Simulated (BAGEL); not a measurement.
# CHBClFO (SMILES FC1OB1Cl) at B3LYP/6-31G(d) (density fitting with qzvpp-jkfit, spherical functions)

What is the energy change on altering one bond length of CHBClFO at B3LYP/6-31G* (density fitting with qzvpp-jkfit, spherical functions)? 

The calculation is run with BAGEL 1.2.2.

2 further runs of the same task are left out: 2 set aside as unsound or not needed.

## Step 1: The system as given

CHBClFO has 6 atoms, charge 0, and is taken as a singlet. As SMILES, `FC1OB1Cl`. The coordinates come from a PBE0-D4/def2-TZVP relaxation.

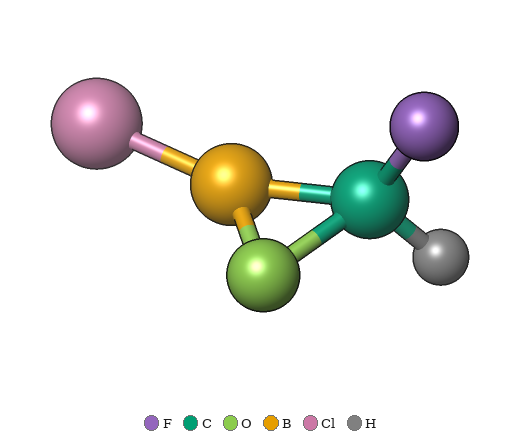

Viewed from a chosen angle; fluorine purple, carbon teal, oxygen green, boron amber, chlorine pink, hydrogen grey.

## Step 2: A single-point energy at B3LYP/6-31G(d) (density fitting with qzvpp-jkfit, spherical functions)

Contents of input.json:

```json
{ "bagel": [

{
  "title": "molecule",
  "basis": "6-31gs.json",
  "df_basis": "qzvpp-jkfit",
  "angstrom": true,
  "geometry": [
    { "atom": "F", "xyz": [      -0.276000,      -1.630800,       0.652800 ] },
    { "atom": "C", "xyz": [      -0.007100,      -0.311100,       0.617700 ] },
    { "atom": "O", "xyz": [       1.091300,       0.017600,      -0.302500 ] },
    { "atom": "B", "xyz": [      -0.111800,       0.466800,      -0.666600 ] },
    { "atom": "Cl", "xyz": [      -0.812000,       1.324200,      -1.969000 ] },
    { "atom": "H", "xyz": [       0.157700,       0.069100,       1.621300 ] }
  ]
},

{ "title": "ks", "xc_func": "b3lyp" },

{ "title": "print", "file": "orbitals.molden", "orbitals": true }

]}
```

The basis set 6-31G* is read from a file made from the Basis Set Exchange's data (not shown).

The run is started by

```bash
BAGEL_NUM_THREADS=1 BAGEL input.json > input.out
```

Standard output:

```text
* using 1 threads per process

  ===============================================================
  ===============================================================

  *** Geometry ***

  { "atom" : "F", "xyz" : [     -0.521564,     -3.081765,      1.233613 ] },
  { "atom" : "C", "xyz" : [     -0.013417,     -0.587894,      1.167284 ] },
  { "atom" : "O", "xyz" : [      2.062258,      0.033259,     -0.571642 ] },
  { "atom" : "B", "xyz" : [     -0.211271,      0.882124,     -1.259691 ] },
  { "atom" : "Cl", "xyz" : [     -1.534458,      2.502375,     -3.720871 ] },
  { "atom" : "H", "xyz" : [      0.298010,      0.130580,      3.063813 ] },

  Number of auxiliary basis functions:      450

  Since a DF basis is specified, we compute 2- and 3-index integrals:
    o Being stored without compression. Storage requirement is 0.021 GB

  Number of basis functions:       76
  Number of electrons      :       46

    * METHOD: MOLECULE                             0.18

  *** Kohn-Sham DFT ***

    * Removing 11457 points whose weight is below 1.00e-10
    * Grid points: 77979

  === Nuclear Repulsion ===
   190.3894835312

       - DIIS with orbital gradients will be used.

  === KS iteration (b3lyp / 6-31gs.json) ===
      0       -677.58107939          0.13098215           0.26
      1       -668.71104789          0.18906682           0.25
      2       -648.07707809          0.19556783           0.25
      3       -639.48534126          0.21295251           0.24
      4       -698.16848182          0.03609039           0.25
      5       -698.49387668          0.02925178           0.25
      6       -698.77640507          0.01276641           0.25
      7       -698.83640646          0.00120989           0.25
      8       -698.83690927          0.00070217           0.25
      9       -698.83704331          0.00027574           0.25
     10       -698.83707726          0.00004026           0.25
     11       -698.83707863          0.00001631           0.24
     12       -698.83707868          0.00001130           0.24
     13       -698.83707873          0.00000297           0.24
     14       -698.83707874          0.00000085           0.25
     15       -698.83707874          0.00000058           0.25
     16       -698.83707874          0.00000014           0.25
     17       -698.83707874          0.00000006           0.24
     18       -698.83707874          0.00000002           0.24
     19       -698.83707874          0.00000001           0.24
    * SCF iteration converged.

    * Permanent dipole moment:
           (    0.223369,    -0.385891,    -0.312085) a.u.

    * METHOD: KS                                   5.23

    * METHOD: PRINT                                0.01

  ===============================================================
```

Run time: 5.7 s. Hardware: 1 thread of Arm Neoverse V2, shared host; peak memory 0.31 GiB.

## Step 3: The distorted shape

Contents of calc.json:

```json
{ "bagel": [

{
  "title": "molecule",
  "basis": "6-31gs.json",
  "df_basis": "qzvpp-jkfit",
  "angstrom": true,
  "geometry": [
    { "atom": "F", "xyz": [      -0.358404,      -1.820909,       0.150976 ] },
    { "atom": "C", "xyz": [      -0.089504,      -0.501209,       0.115876 ] },
    { "atom": "O", "xyz": [       1.008896,      -0.172509,      -0.804324 ] },
    { "atom": "B", "xyz": [      -0.194204,       0.276691,      -1.168424 ] },
    { "atom": "Cl", "xyz": [      -0.894404,       1.134091,      -2.470824 ] },
    { "atom": "H", "xyz": [       0.157700,       0.069100,       1.621300 ] }
  ]
},

{
  "title": "ks",
  "xc_func": "b3lyp"
},

{
  "title": "print",
  "file": "orbitals.molden",
  "orbitals": true
}

]}
```

The basis set 6-31G* is read from a file made from the Basis Set Exchange's data (not shown).

The run is started by

```bash
BAGEL_NUM_THREADS=1 BAGEL calc.json > calc.out
```

Standard output:

```text
* using 1 threads per process

  ===============================================================
  ===============================================================

  *** Geometry ***

  { "atom" : "F", "xyz" : [     -0.677285,     -3.441019,      0.285303 ] },
  { "atom" : "C", "xyz" : [     -0.169138,     -0.947148,      0.218974 ] },
  { "atom" : "O", "xyz" : [      1.906537,     -0.325995,     -1.519952 ] },
  { "atom" : "B", "xyz" : [     -0.366992,      0.522870,     -2.208001 ] },
  { "atom" : "Cl", "xyz" : [     -1.690179,      2.143121,     -4.669181 ] },
  { "atom" : "H", "xyz" : [      0.298010,      0.130580,      3.063813 ] },

  Number of auxiliary basis functions:      450

  Since a DF basis is specified, we compute 2- and 3-index integrals:
    o Being stored without compression. Storage requirement is 0.021 GB

  Number of basis functions:       76
  Number of electrons      :       46

    * METHOD: MOLECULE                             0.17

  *** Kohn-Sham DFT ***

    * Removing 10882 points whose weight is below 1.00e-10
    * Grid points: 78554

  === Nuclear Repulsion ===
   188.2220294470

       - DIIS with orbital gradients will be used.

  === KS iteration (b3lyp / 6-31gs.json) ===
      0       -677.71594215          0.13025854           0.24
      1       -665.03885740          0.19372675           0.23
      2       -646.06841620          0.19791350           0.23
      3       -644.11160262          0.21107412           0.23
      4       -697.59665674          0.04436049           0.23
      5       -698.29293025          0.03304752           0.23
      6       -698.69773353          0.01373050           0.23
      7       -698.75893282          0.00328083           0.23
      8       -698.76193188          0.00194594           0.23
      9       -698.76326835          0.00023318           0.23
     10       -698.76329522          0.00008777           0.23
     11       -698.76330019          0.00002821           0.23
     12       -698.76330032          0.00002115           0.23
     13       -698.76330048          0.00000705           0.23
     14       -698.76330050          0.00000198           0.23
     15       -698.76330051          0.00000119           0.23
     16       -698.76330051          0.00000036           0.23
     17       -698.76330051          0.00000015           0.23
     18       -698.76330051          0.00000007           0.23
     19       -698.76330051          0.00000003           0.23
     20       -698.76330051          0.00000001           0.23
     21       -698.76330051          0.00000001           0.23
    * SCF iteration converged.

    * Permanent dipole moment:
           (    0.237406,    -0.328871,    -0.044176) a.u.

    * METHOD: KS                                   5.38

    * METHOD: PRINT                                0.01

  ===============================================================
```

Wall time 6 s (1 thread of Arm Neoverse V2, shared host); peak memory 0.31 GiB.

## Step 4: Results

At B3LYP/6-31G* (density fitting with qzvpp-jkfit, spherical functions):

| quantity | value |
| --- | --- |
| first shape: total energy | -698.83708 Eh |
| first shape: dipole moment | 1.38 D |
| first shape: HOMO energy | -7.89 eV |
| first shape: LUMO energy | -0.61 eV |
| first shape: HOMO–LUMO gap | 7.28 eV |
| distorted shape: total energy | -698.76330 Eh |
| distorted shape: dipole moment | 1.04 D |
| distorted shape: HOMO energy | -7.90 eV |
| distorted shape: LUMO energy | -1.21 eV |
| distorted shape: HOMO–LUMO gap | 6.69 eV |
| energy change with the C2–H6 bond stretched from 1.086 to 1.629 Å | 2.008 eV |

In words: With the C2–H6 bond stretched from 1.086 to 1.629 Å the energy rises by 2.01 eV (194 kJ/mol). The first shape isn't relaxed at this level, so the change isn't measured from a minimum.
